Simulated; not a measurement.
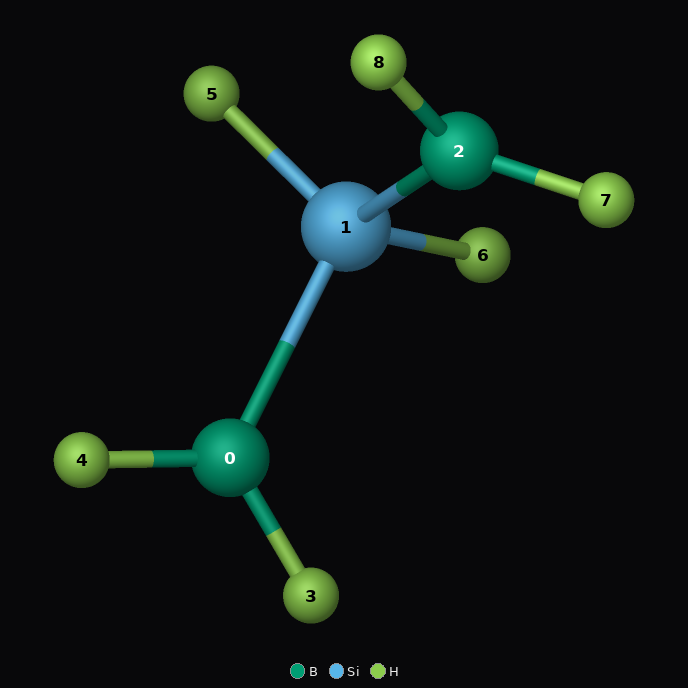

The structure as it stands in the input. Atoms are numbered from 0, in the order of the input.

Input:

```yaml
crystal:
  periodic: [false, false, false]
  atoms:
    - {symbol: B, position_ang: [-0.980835, 0.471313, -1.175893]}
    - {symbol: Si, position_ang: [0.683947, 0.502563, -0.052620]}
    - {symbol: B, position_ang: [0.308783, -1.001149, 1.224984]}
    - {symbol: H, position_ang: [-1.054953, -0.228260, -2.142060]}
    - {symbol: H, position_ang: [-1.945659, 1.102578, -0.861426]}
    - {symbol: H, position_ang: [0.843599, 1.802600, 0.658905]}
    - {symbol: H, position_ang: [1.901181, 0.235107, -0.870624]}
    - {symbol: H, position_ang: [0.606705, -2.125899, 0.951953]}
    - {symbol: H, position_ang: [-0.274368, -0.805153, 2.249580]}
basis:
  gaussian: {orbitals: "6-31G*"}
hamiltonian: {xc: {name: PBE}}
md: {timestep: 1 fs, n_steps: 20, ensemble: nve, temperature: 300, initial_velocities: maxwell_boltzmann, seed: 932}
```

It was started with:

```sh
dft run in.yaml --threads 2 --pin off --events-out ev --progress --plain --max-ram 4352MiB
```

What the program printed (its end):

```
mean field -9318.01813768 eV, -342.4308505801 hartree, gradient 1.4e-5 eV, S^2 0.000000; 0 other end points of the search recorded, 0 dependent functions left out
the calculation of the forces begins
reference -9318.01817126 eV, -342.4308518141 hartree; 15, 15 occupied and 46, 46 virtual orbitals, 760 factors
md step    19: t =    19.00 fs  T =   199.8 K  F+E_penalty+E_count = -9318.01813768 eV  E_kin = 0.180739 eV  conserved = -9317.83739872 eV  (28 SCF iters)
these checks for a lower state are left out or cut short: starts, cluster_reference, orbital_swaps, neighbouring_geometries, increment
760 factors; their error is unknown
mean field -9317.99760749 eV, -342.4300961098 hartree, gradient 1.4e-5 eV, S^2 0.000000; 0 other end points of the search recorded, 0 dependent functions left out
the calculation of the forces begins
reference -9317.99764112 eV, -342.4300973455 hartree; 15, 15 occupied and 46, 46 virtual orbitals, 760 factors
760 factors; their error is unknown
mean field -9317.99760749 eV, -342.4300961098 hartree, gradient 1.4e-5 eV, S^2 0.000000; 1 other end points of the search recorded, 0 dependent functions left out
the calculation of the forces begins
reference -9317.99764112 eV, -342.4300973455 hartree; 15, 15 occupied and 46, 46 virtual orbitals, 760 factors
md step    20: t =    20.00 fs  T =   178.3 K  F+E_penalty+E_count = -9317.99760749 eV  E_kin = 0.161374 eV  conserved = -9317.83623329 eV  (24 SCF iters)
Total energy: -9317.99764112 eV, -342.4300973455 hartree
Atom 0 at    -0.982936     0.368478    -1.133483 Å, force    -0.196000     0.576675     0.155403 eV/Å
Atom 1 at     0.716769     0.556559    -0.035793 Å, force    -0.106568    -0.357441    -0.054378 eV/Å
Atom 2 at     0.243624    -1.020467     1.127881 Å, force    -0.170905     0.358287     1.010056 eV/Å
Atom 3 at    -1.268299    -0.646701    -1.741798 Å, force     0.097027     0.346857     0.081094 eV/Å
Atom 4 at    -1.780758     1.304050    -1.032305 Å, force     0.186582    -0.601826    -0.183739 eV/Å
Atom 5 at     0.894467     1.854294     0.711789 Å, force    -0.021456    -0.085647    -0.159958 eV/Å
Atom 6 at     1.947783     0.232221    -0.845355 Å, force    -0.046787     0.013481    -0.029261 eV/Å
Atom 7 at     0.267673    -2.156126     0.730143 Å, force     0.050488     0.016687    -0.039606 eV/Å
Atom 8 at    -0.177564    -0.801215     2.281558 Å, force     0.207620    -0.267072    -0.779611 eV/Å
Dipole moment:    -0.005606    -0.002857    -0.041866 e Å
```

The run converged.

Time and hardware: the run behind this (9 atoms in its input) needed 20 s of wall time on 2 threads of Arm Neoverse V1. The host was shared with other jobs. The program was a development build.
